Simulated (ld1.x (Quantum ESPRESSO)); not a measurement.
# A TM potential for titanium, from input to tests

Aim: build the potential from the settings below, then test how well it stands in for the atom: other configurations, scattering, ghost states and the plane-wave cutoff that it needs.

Method: ld1.x (Quantum ESPRESSO) 7.5, LDA (PZ), fully relativistic.

## Step 1: The atom and the settings

Typed settings, in words:

* element: titanium (Ti, Z = 22)
* type: norm-conserving Troullier–Martins (Kleinman–Bylander form)
* frozen core: [Ne] 3s2
* valence charge: 10
* reference configuration: 3p6 3d2 4s1.5 4p0 (charge +0.5)
* partial waves: 4s (bound): rc 2.85 bohr; 3p (bound): rc 1.30 bohr; 3d (bound): rc 2.45 bohr; 4f channel at 0.25 Ry: rc 2.50 bohr
* local potential: all-electron potential smoothed inside 1.50 bohr (lloc = -2)
* core correction: not asked for

## Step 2: Generation

The input, Ti.in:

```
 &input
   title='Ti', zed=22., rel=2, dft='PZ', iswitch=3,
   config='[Ar] 3d2 4s1.5 4p0 4f-2', rel_dist='average',
   nld=7, rlderiv=3.10, eminld=-5.0, emaxld=5.0, deld=0.02
 /
 &inputp
   pseudotype=2, tm=.true., lloc=-2, rcloc=1.50,
   nlcc=.false.,
   file_pseudopw='Ti.UPF', file_wfcaegen='ae.wfc', file_wfcncgen='nc.wfc', file_beta='beta', file_chi='chi'
 /
4
4S  1  0   1.50   0.00  2.85  2.85  0.0
3P  2  1   6.00   0.00  1.30  1.30  0.0
3D  3  2   2.00   0.00  2.45  2.45  0.0
4F  4  3  -2.00   0.25  2.50  2.50  0.0
 &test
   configts(1)='3p6 3d2 4s1.5 4p0'
 /
```

Command:

```
$ ld1.x < Ti.in > Ti.out
```

Output in Ti.out (without the banner and most projector matrices):

```text
     Program LD1 v.7.5
     --------------------------- All-electron run ----------------------------

     Ti
     dirac relativistic calculation

     atomic number is 22.00
     dft =PZ   lsd =0 sic =0 latt =0  beta=0.20 tr2=1.0E-14
     Exchange-correlation= PZ
                           (   1   1   0   0   0   0   0)
     mesh =1177 r(mesh) = 100.37945 a.u. xmin = -7.00 dx = 0.01250
     1 Ry =  13.60569312 eV, c = 137.03599908

     n l j   nl                  e(Ry)          e(Ha)          e(eV)
     Spin orbit split results
     1 0 0.5 1S 1( 2.00)      -357.1161      -178.5580     -4858.8116
     2 0 0.5 2S 1( 2.00)       -39.6036       -19.8018      -538.8346
     2 1 0.5 2P 1( 2.00)       -33.1620       -16.5810      -451.1919
     2 1 1.5 2P 1( 4.00)       -32.7388       -16.3694      -445.4347
     3 0 0.5 3S 1( 2.00)        -4.8328        -2.4164       -65.7530
     3 1 0.5 3P 1( 2.00)        -3.1403        -1.5701       -42.7256
     3 1 1.5 3P 1( 4.00)        -3.0914        -1.5457       -42.0605
     3 2 1.5 3D 1( 0.80)        -0.5818        -0.2909        -7.9162
     3 2 2.5 3D 1( 1.20)        -0.5783        -0.2892        -7.8684
     4 0 0.5 4S 1( 1.50)        -0.5515        -0.2758        -7.5036
     4 1 0.5 4P 1( 0.00)        -0.2993        -0.1496        -4.0721
     4 1 1.5 4P 1( 0.00)        -0.2964        -0.1482        -4.0324
     Averaged results
     1 0     1S 1( 2.00)      -357.1161      -178.5580     -4858.8116
     2 0     2S 1( 2.00)       -39.6036       -19.8018      -538.8346
     2 1     2P 1( 6.00)       -32.8799       -16.4399      -447.3538
     3 0     3S 1( 2.00)        -4.8328        -2.4164       -65.7530
     3 1     3P 1( 6.00)        -3.1077        -1.5538       -42.2822
     3 2     3D 1( 2.00)        -0.5797        -0.2899        -7.8875
     4 0     4S 1( 1.50)        -0.5515        -0.2758        -7.5036
     4 1     4P 1( 0.00)        -0.2973        -0.1487        -4.0456

     final scf error:  3.7E-15 reached in  39 iterations

     Etot =   -1703.238922 Ry,    -851.619461 Ha,  -23173.746087 eV

     Ekin =    1718.896607 Ry,     859.448304 Ha,   23386.779748 eV
     Encl =   -4050.255362 Ry,   -2025.127681 Ha,  -55106.531525 eV
     Eh   =     708.062815 Ry,     354.031407 Ha,    9633.685366 eV
     Exc  =     -79.942982 Ry,     -39.971491 Ha,   -1087.679676 eV

     normalization and overlap integrals

     s(1S/1S) =  1.000000  <r> =   0.0697  <r2> =    0.0065  r(max) =   0.0455
     s(2S/2S) =  1.000000  <r> =   0.3257  <r2> =    0.1256  r(max) =   0.2682
     s(2P/2P) =  1.000000  <r> =   0.2885  <r2> =    0.1028  r(max) =   0.2169
     s(2P/2P) =  1.000000  <r> =   0.2912  <r2> =    0.1046  r(max) =   0.2196
     s(3S/3S) =  1.000000  <r> =   1.0091  <r2> =    1.1765  r(max) =   0.8685
     s(3P/3P) =  1.000000  <r> =   1.0821  <r2> =    1.3826  r(max) =   0.9016
     s(3P/3P) =  1.000000  <r> =   1.0905  <r2> =    1.4042  r(max) =   0.9016
     s(3D/3D) =  1.000000  <r> =   1.5608  <r2> =    3.2492  r(max) =   0.9719
     s(3D/3D) =  1.000000  <r> =   1.5662  <r2> =    3.2720  r(max) =   0.9719
     s(4S/4S) =  1.000000  <r> =   3.3058  <r2> =   12.4976  r(max) =   2.8122
     s(4P/4P) =  1.000000  <r> =   4.1981  <r2> =   20.3081  r(max) =   3.5217
     s(4P/4P) =  1.000000  <r> =   4.2240  <r2> =   20.5547  r(max) =   3.5217

     ------------------------ End of All-electron run ------------------------

     --------------------- Generating NC pseudopotential ---------------------

      Generating local potential from pseudized AE potential:
      Matching radius rcloc =   1.5000
      Enforcing V''(0)=0 (lloc=-2)

      Local pseudo, rcloc= 1.505 Estimated cut-off energy=    13.84 Ry

     Fully relativistic calculation: |psi|^2

     Wfc 4S LC norm =  0.99997368 SC norm =  0.00002440 missing  0.00000192

     Wfc 3P LC norm =  0.99980833 SC norm =  0.00019166 missing  0.00000001

     Wfc 3P LC norm =  0.99981071 SC norm =  0.00018927 missing  0.00000002

     Wfc 3D LC norm =  0.99989895 SC norm =  0.00010103 missing  0.00000002

     Wfc 3D LC norm =  0.99989947 SC norm =  0.00009969 missing  0.00000084

      Wfc   4S  rcut= 2.883  Using Troullier-Martins method

      Wfc   3P  rcut= 1.296  Using Troullier-Martins method

      Wfc   3P  rcut= 1.296  Using Troullier-Martins method

      Wfc   3D  rcut= 2.420  Using Troullier-Martins method

      Wfc   3D  rcut= 2.420  Using Troullier-Martins method

      Wfc   4F  rcut= 2.482  Using Troullier-Martins method

      Wfc   4F  rcut= 2.482  Using Troullier-Martins method

     ------------------- End of pseudopotential generation -------------------

     [... the all-electron block is printed once more ...]


     Computing logarithmic derivative in   3.08863
     Computing logarithmic derivative in   3.08863
     Computing the partial wave expansion
     R is outside the sphere for l=    0 j= 0.50
     R is outside the sphere for l=    1 j= 0.50
     R is outside the sphere for l=    1 j= 1.50
     R is outside the sphere for l=    2 j= 1.50
     R is outside the sphere for l=    2 j= 2.50
     R is outside the sphere for l=    3 j= 2.50
     R is outside the sphere for l=    3 j= 3.50

     ---------------------- Testing the pseudopotential ----------------------

     Ti
     dirac relativistic calculation

     atomic number is 22.00   valence charge is 10.00
     dft =PZ   lsd =0 sic =0 latt =0  beta=0.20 tr2=1.0E-14
     mesh =1177 r(mesh) = 100.37945 xmin = -7.00 dx = 0.01250

     n l  j  nl             e AE (Ry)       e PS (Ry)    De AE-PS (Ry)
     2 1 0.5 3P   1( 2.00)       -3.14027       -3.14028        0.00000
     2 1 1.5 3P   1( 4.00)       -3.09139       -3.09142        0.00003
     3 2 1.5 3D   1( 0.80)       -0.58183       -0.58183       -0.00000
     3 2 2.5 3D   1( 1.20)       -0.57832       -0.57832        0.00000
     1 0 0.5 4S   1( 1.50)       -0.55151       -0.55151        0.00000
     3 1 0.5 4P   1( 0.00)       -0.29929       -0.29769       -0.00160
     3 1 1.5 4P   1( 0.00)       -0.29637       -0.29491       -0.00147

     eps = 4.4E-15  iter = 13

     Etot =   -1703.238922 Ry,    -851.619461 Ha,  -23173.746087 eV
     Etotps =   -74.179410 Ry,     -37.089705 Ha,   -1009.262286 eV

     Ekin =      39.703561 Ry,      19.851781 Ha,     540.194473 eV
     Encl =    -143.973357 Ry,     -71.986679 Ha,   -1958.857313 eV
     Ehrt =      56.607657 Ry,      28.303829 Ha,     770.186410 eV
     Ecxc =      -9.850219 Ry,      -4.925109 Ha,    -134.019051 eV
     Epseu=     -16.667053 Ry,      -8.333526 Ha,    -226.766804 eV

     ---------------------- End of pseudopotential test ----------------------
```

It took 4.5 s on 1 thread, shared host. (Generation and the later configuration tests together.)

## Step 3: Configuration tests

The input, Ti.test.in:

```
 &input
   title='Ti', zed=22., rel=2, dft='PZ', iswitch=2,
   config='[Ar] 3d2 4s1.5 4p0 4f-2', rel_dist='average'
 /
 &test
   file_pseudo='Ti.UPF', nconf=8,
   configts(1)='3p6 3d2 4s1.5 4p0',
   configts(2)='3p6 3d2 4s2 4p0',
   configts(3)='3p6 3d2 4s1 4p0',
   configts(4)='3p6 3d2 4s0 4p0',
   configts(5)='3p6 3d1 4s2 4p1',
   configts(6)='3p6 3d3 4s1 4p0',
   configts(7)='3p6 3d2 4s0 4p1',
   configts(8)='3p6 3d2 4s0 4p2'
 /
```

Command:

```
$ ld1.x < Ti.test.in > Ti.test.out
```

Ti.test.out, the pseudopotential blocks, each with the warnings that came before it:

```text
     ---------------------- Testing the pseudopotential ----------------------

     Ti
     dirac relativistic calculation

     atomic number is 22.00   valence charge is 10.00
     dft =PZ   lsd =0 sic =0 latt =0  beta=0.20 tr2=1.0E-14
     mesh =1177 r(mesh) = 100.37945 xmin = -7.00 dx = 0.01250

     n l  j  nl             e AE (Ry)       e PS (Ry)    De AE-PS (Ry)
     2 1 0.5 3P   1( 2.00)       -3.14027       -3.14028        0.00000
     2 1 1.5 3P   1( 4.00)       -3.09139       -3.09142        0.00003
     3 2 1.5 3D   1( 0.80)       -0.58183       -0.58183       -0.00000
     3 2 2.5 3D   1( 1.20)       -0.57832       -0.57832        0.00000
     1 0 0.5 4S   1( 1.50)       -0.55151       -0.55151        0.00000
     3 1 0.5 4P   1( 0.00)       -0.29929       -0.29769       -0.00160
     3 1 1.5 4P   1( 0.00)       -0.29637       -0.29491       -0.00147

     eps = 8.2E-15  iter = 12

     Etot =   -1703.238922 Ry,    -851.619461 Ha,  -23173.746087 eV
     Etotps =   -74.179409 Ry,     -37.089705 Ha,   -1009.262279 eV

     Ekin =      39.703562 Ry,      19.851781 Ha,     540.194482 eV
     Encl =    -143.973357 Ry,     -71.986679 Ha,   -1958.857314 eV
     Ehrt =      56.607657 Ry,      28.303829 Ha,     770.186410 eV
     Ecxc =      -9.850219 Ry,      -4.925109 Ha,    -134.019051 eV
     Epseu=     -16.667053 Ry,      -8.333526 Ha,    -226.766806 eV

     ---------------------- End of pseudopotential test ----------------------

     ---------------------- Testing the pseudopotential ----------------------

     Ti
     [...]
     n l  j  nl             e AE (Ry)       e PS (Ry)    De AE-PS (Ry)
     2 1 0.5 3P   1( 2.00)       -2.88281       -2.87961       -0.00320
     2 1 1.5 3P   1( 4.00)       -2.83390       -2.83075       -0.00315
     3 2 1.5 3D   1( 0.80)       -0.33013       -0.32724       -0.00289
     3 2 2.5 3D   1( 1.20)       -0.32670       -0.32382       -0.00288
     1 0 0.5 4S   1( 2.00)       -0.33807       -0.33728       -0.00079
     3 1 0.5 4P   1( 0.00)       -0.11455       -0.11318       -0.00138
     3 1 1.5 4P   1( 0.00)       -0.11241       -0.11114       -0.00127

     eps = 4.6E-15  iter = 12

     Etot =   -1703.460628 Ry,    -851.730314 Ha,  -23176.762556 eV
     Etotps =   -74.400916 Ry,     -37.200458 Ha,   -1012.276034 eV
     dEtot_ae =      -0.221706 Ry
     dEtot_ps =      -0.221507 Ry,   Delta E=      -0.000200 Ry

     [...]
     ---------------------- End of pseudopotential test ----------------------

     ---------------------- Testing the pseudopotential ----------------------

     Ti
     [...]
     n l  j  nl             e AE (Ry)       e PS (Ry)    De AE-PS (Ry)
     2 1 0.5 3P   1( 2.00)       -3.42426       -3.42479        0.00053
     2 1 1.5 3P   1( 4.00)       -3.37536       -3.37594        0.00057
     3 2 1.5 3D   1( 0.80)       -0.85777       -0.85917        0.00140
     3 2 2.5 3D   1( 1.20)       -0.85417       -0.85557        0.00140
     1 0 0.5 4S   1( 1.00)       -0.77908       -0.77960        0.00052
     3 1 0.5 4P   1( 0.00)       -0.50052       -0.49874       -0.00178
     3 1 1.5 4P   1( 0.00)       -0.49684       -0.49523       -0.00161

     eps = 2.3E-15  iter = 12

     Etot =   -1702.906763 Ry,    -851.453381 Ha,  -23169.226829 eV
     Etotps =   -73.847095 Ry,     -36.923548 Ha,   -1004.740917 eV
     dEtot_ae =       0.332159 Ry
     dEtot_ps =       0.332314 Ry,   Delta E=      -0.000155 Ry

     [...]
     ---------------------- End of pseudopotential test ----------------------

     Warning: n=1, l=0 expected 0 nodes, found 1
     ---------------------- Testing the pseudopotential ----------------------

     Ti
     [...]
     n l  j  nl             e AE (Ry)       e PS (Ry)    De AE-PS (Ry)
     2 1 0.5 3P   1( 2.00)       -4.05721       -4.04815       -0.00906  !
     2 1 1.5 3P   1( 4.00)       -4.00822       -3.99929       -0.00892  !
     3 2 1.5 3D   1( 0.80)       -1.46685       -1.46368       -0.00316
     3 2 2.5 3D   1( 1.20)       -1.46300       -1.45984       -0.00316
     1 0 0.5 4S   1( 0.00)       -1.24464       -1.34860        0.10396  !
     3 1 0.5 4P   1( 0.00)       -0.91098       -0.90660       -0.00438
     3 1 1.5 4P   1( 0.00)       -0.90557       -0.90147       -0.00409

     eps = 2.6E-15  iter =  7

     Etot =   -1701.892489 Ry,    -850.946244 Ha,  -23155.426929 eV
     Etotps =   -72.832952 Ry,     -36.416476 Ha,    -990.942788 eV
     dEtot_ae =       1.346433 Ry
     dEtot_ps =       1.346458 Ry,   Delta E=      -0.000024 Ry

     [...]
     ---------------------- End of pseudopotential test ----------------------

     BEWARE! Errors in PS-KS equations
     Warning: n=2, l=1 expected 0 nodes, found 1
     Warning: n=3, l=2 expected 0 nodes, found 1
     ---------------------- Testing the pseudopotential ----------------------

     Ti
     [...]
     n l  j  nl             e AE (Ry)       e PS (Ry)    De AE-PS (Ry)
     2 1 0.5 3P   1( 2.00)       -3.33156       -6.22377        2.89222  !
     2 1 1.5 3P   1( 4.00)       -3.28088       -6.17028        2.88940  !
     3 2 1.5 3D   1( 0.40)       -0.70489       -0.86296        0.15807  !
     3 2 2.5 3D   1( 0.60)       -0.70067       -0.85878        0.15812  !
     1 0 0.5 4S   1( 2.00)       -0.46626       -0.77274        0.30648  !
     3 1 0.5 4P   1( 0.33)       -0.19595       -0.62212        0.42617  !
     3 1 1.5 4P   1( 0.67)       -0.19274       -0.62065        0.42792  !

     eps = 3.6E-15  iter = 42

     Etot =   -1703.106836 Ry,    -851.553418 Ha,  -23171.948962 eV
     Etotps =   -70.841903 Ry,     -35.420952 Ha,    -963.853197 eV
     dEtot_ae =       0.132086 Ry
     dEtot_ps =       3.337506 Ry,   Delta E=      -3.205420 Ry

     [...]
     ---------------------- End of pseudopotential test ----------------------

     BEWARE! Errors in PS-KS equations
     ---------------------- Testing the pseudopotential ----------------------

     Ti
     [...]
     n l  j  nl             e AE (Ry)       e PS (Ry)    De AE-PS (Ry)
     2 1 0.5 3P   1( 2.00)       -2.64846       -0.00013       -2.64833  !
     2 1 1.5 3P   1( 4.00)       -2.60057       -0.00012       -2.60044  !
     3 2 1.5 3D   1( 1.20)       -0.15527       -0.00000       -0.15527  !
     3 2 2.5 3D   1( 1.80)       -0.15248       -0.00000       -0.15248  !
     1 0 0.5 4S   1( 1.00)       -0.28521       -0.50729        0.22208  !
     3 1 0.5 4P   1( 0.00)       -0.08884       -0.07704       -0.01181  !
     3 1 1.5 4P   1( 0.00)       -0.08723       -0.07505       -0.01217  !

     eps = 1.9E-15  iter =118

     Etot =   -1703.382744 Ry,    -851.691372 Ha,  -23175.702883 eV
     Etotps =    -0.508055 Ry,      -0.254028 Ha,      -6.912443 eV
     dEtot_ae =      -0.143822 Ry
     dEtot_ps =      73.671354 Ry,   Delta E=     -73.815176 Ry

     [...]
     ---------------------- End of pseudopotential test ----------------------

     ---------------------- Testing the pseudopotential ----------------------

     Ti
     [...]
     n l  j  nl             e AE (Ry)       e PS (Ry)    De AE-PS (Ry)
     2 1 0.5 3P   1( 2.00)       -3.51267       -3.50392       -0.00875  !
     2 1 1.5 3P   1( 4.00)       -3.46374       -3.45517       -0.00857  !
     3 2 1.5 3D   1( 0.80)       -0.93821       -0.93607       -0.00213
     3 2 2.5 3D   1( 1.20)       -0.93453       -0.93241       -0.00212
     1 0 0.5 4S   1( 0.00)       -0.82820       -0.82939        0.00119
     3 1 0.5 4P   1( 0.33)       -0.54550       -0.54394       -0.00156
     3 1 1.5 4P   1( 0.67)       -0.54173       -0.54034       -0.00139

     eps = 5.4E-16  iter =  9

     Etot =   -1702.623957 Ry,    -851.311978 Ha,  -23165.379061 eV
     Etotps =   -73.561878 Ry,     -36.780939 Ha,   -1000.860337 eV
     dEtot_ae =       0.614965 Ry
     dEtot_ps =       0.617531 Ry,   Delta E=      -0.002566 Ry

     [...]
     ---------------------- End of pseudopotential test ----------------------

     ---------------------- Testing the pseudopotential ----------------------

     Ti
     [...]
     n l  j  nl             e AE (Ry)       e PS (Ry)    De AE-PS (Ry)
     2 1 0.5 3P   1( 2.00)       -3.07004       -3.06173       -0.00832  !
     2 1 1.5 3P   1( 4.00)       -3.02111       -3.01300       -0.00811  !
     3 2 1.5 3D   1( 0.80)       -0.50221       -0.50075       -0.00146
     3 2 2.5 3D   1( 1.20)       -0.49862       -0.49717       -0.00144
     1 0 0.5 4S   1( 0.00)       -0.44317       -0.44539        0.00222
     3 1 0.5 4P   1( 0.67)       -0.19692       -0.19663       -0.00030
     3 1 1.5 4P   1( 1.33)       -0.19424       -0.19406       -0.00018

     eps = 4.8E-15  iter = 13

     Etot =   -1702.987757 Ry,    -851.493878 Ha,  -23170.328812 eV
     Etotps =   -73.924915 Ry,     -36.962458 Ha,   -1005.799713 eV
     dEtot_ae =       0.251165 Ry
     dEtot_ps =       0.254494 Ry,   Delta E=      -0.003329 Ry

     [...]
     ---------------------- End of pseudopotential test ----------------------
```

2 tests gave no usable energy difference (3p6 3d1 4s2 4p1; 3p6 3d3 4s1 4p0).

The tests as a table, with energies relative to 3p6 3d2 4s1.5 4p0. A star marks tests that logged a warning.

```tsv
valence configuration	charge	ΔE all-electron (eV)	error AE − PS (meV)
3p6 3d2 4s2 4p0	0	-3.016	-2.7
3p6 3d2 4s1 4p0	+1	4.519	-2.1
3p6 3d2 4s0 4p0 *	+2	18.319	-0.3
3p6 3d2 4s0 4p1	+1	8.367	-35
3p6 3d2 4s0 4p2	0	3.417	-45
```

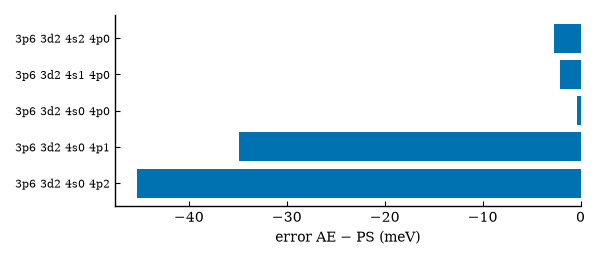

Error of the potential in each test configuration.

## Step 4: Scattering by logarithmic derivatives

Taken from the files of the generation run. The phase is arctan(r·u′/u) with u = r·R, unwrapped, with energies in Ry. A pole is an energy at which the radial function vanishes at the test radius. The pseudo phase is shifted by a multiple of π to meet the all-electron one at the reference energy. Levels narrower than the energy grid can be missing from the poles. Where the grid stepped over a known ghost or core level, its pole and its step of π were put in at the level's energy. n/a: a narrow level or a reset projector energy made the automatic matching unsafe. The last column is the largest difference on the grid between −1 and +1 Ry.

| channel | radius (bohr) | reference (Ry) | poles AE | poles PS | window around the reference with phases within 0.05 rad (Ry) | largest difference near zero (rad) |
| --- | --- | --- | --- | --- | --- | --- |
| s | 3.09 | -0.55 | 0.82 | -0.91, 0.87 | n/a | n/a |
| p1/2 | 3.09 | -3.14 | -3.12, 1.55 | -3.12, 1.58 | below 3.6 | 0.026 |
| p3/2 | 3.09 | -3.09 | -3.08, 1.57 | -3.08, 1.60 | below 3.6 | 0.025 |
| d3/2 | 3.09 | -0.58 | -0.44, 2.82 | -0.44, 3.24 | below 0.5 | 0.267 |
| d5/2 | 3.09 | -0.58 | -0.44, 2.83 | -0.44, 3.25 | below 0.5 | 0.266 |
| f5/2 | 3.09 | 0.25 | 2.95 | 2.97 | below 4.5 | 0.000 |
| f7/2 | 3.09 | 0.25 | 2.96 | 2.97 | below 4.5 | 0.000 |

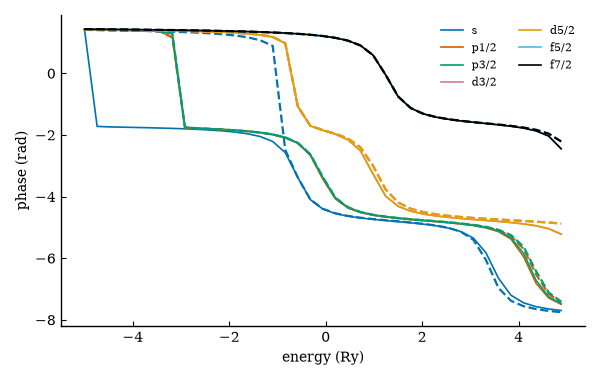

Phases by channel: all-electron solid, pseudo dashed.

## Step 5: Cutoff and ghost test in a Bessel basis

A separate test, outside the generator: the pseudo-atom's Hamiltonian at the reference potential is diagonalised in spherical Bessel functions j_l(qr) that vanish at 20 bohr, with q² up to the cutoff.

All-electron valence levels (Ry): 4s -0.5515, 3p1/2 -3.1403, 4p1/2 -0.2993, 3p3/2 -3.0914, 4p3/2 -0.2964, 3d3/2 -0.5818, 3d5/2 -0.5783. The lowest levels of each channel (Ry) by cutoff; the last column sums, over occupied levels, occupation times the distance from the level at 400 Ry. A positive value is a state of the box, at any cutoff.

| cutoff (Ry) | s #1 | s #2 | p1/2 #1 | p1/2 #2 | p3/2 #1 | p3/2 #2 | d3/2 #1 | d5/2 #1 | f5/2 #1 | f7/2 #1 | Σ f·Δε (mRy) |
| --- | --- | --- | --- | --- | --- | --- | --- | --- | --- | --- | --- |
| 8 | -0.5530 | -0.2742 | -1.9126 | -0.2104 | -1.9044 | -0.2099 | -0.1241 | -0.1241 | 0.0279 | 0.0279 | 8116.9 |
| 12 | -0.7485 | -0.5507 | -2.4519 | -0.2488 | -2.4341 | -0.2478 | -0.1640 | -0.1639 | 0.0279 | 0.0279 | 4839.1 |
| 21 | -0.9035 | -0.5514 | -2.9965 | -0.2874 | -2.9592 | -0.2853 | -0.3932 | -0.3918 | 0.0279 | 0.0279 | 1191.4 |
| 30 | -0.9047 | -0.5515 | -3.1231 | -0.2965 | -3.0765 | -0.2939 | -0.5423 | -0.5394 | 0.0279 | 0.0279 | 172.3 |
| 45 | -0.9051 | -0.5515 | -3.1391 | -0.2976 | -3.0902 | -0.2948 | -0.5813 | -0.5778 | 0.0279 | 0.0279 | 8.2 |
| 55 | -0.9052 | -0.5515 | -3.1392 | -0.2976 | -3.0903 | -0.2948 | -0.5817 | -0.5782 | 0.0279 | 0.0279 | 6.8 |
| 80 | -0.9052 | -0.5515 | -3.1402 | -0.2977 | -3.0913 | -0.2949 | -0.5818 | -0.5783 | 0.0279 | 0.0279 | 0.8 |
| 100 | -0.9052 | -0.5515 | -3.1403 | -0.2977 | -3.0914 | -0.2949 | -0.5818 | -0.5783 | 0.0279 | 0.0279 | 0.1 |
| 400 | -0.9052 | -0.5515 | -3.1403 | -0.2977 | -3.0914 | -0.2949 | -0.5818 | -0.5783 | 0.0279 | 0.0279 | 0.0 |

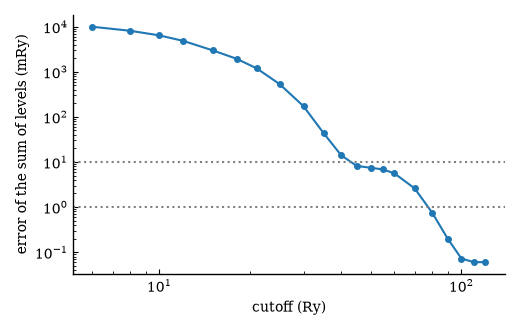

Occupation-weighted error of the valence levels against the cutoff; the dotted lines mark 10 and 1 mRy.

The sum stays within 10 mRy from 45 Ry and within 1 mRy from 80 Ry. The sum leaves out empty levels, which can need more. Ghost test: ghost state, bound below the all-electron valence or empty levels of the same l: s at -12.3 eV.

## Step 6: Outcome

| quantity | value |
| --- | --- |
| cutoffs for 10 and 1 mRy, occupied levels | 45 Ry and 80 Ry |
| bound ghosts | s at -12.32 eV |
| largest test error (AE − PS) | -45 meV, for 3p6 3d2 4s0 4p2 (2 tests unsolved) |
| largest phase difference near zero energy, channels read | 0.267 rad |

What this shows: A bound ghost (s) makes it unfit for use: electrons can fall into a state that the atom doesn't have. By total energies transferability is fair where solved: the largest error is 45 meV on 3.4 eV, for 3p6 3d2 4s0 4p2. Of the tests 2 gave no usable energy difference, which is a warning in itself. It counts as of middling hardness, with 45 Ry needed at the looser tolerance. The slowest level is 3p: taken alone it needs 60 Ry to come within 1 mRy, against 45 Ry for 3d. Of the channels read, d3/2 scatters worst near zero energy, by up to 0.27 rad. The pseudo curves have a pole with no partner nearby in the atom's: s at -0.91 Ry. These are tests on the free atom; a crystal test is still owed.
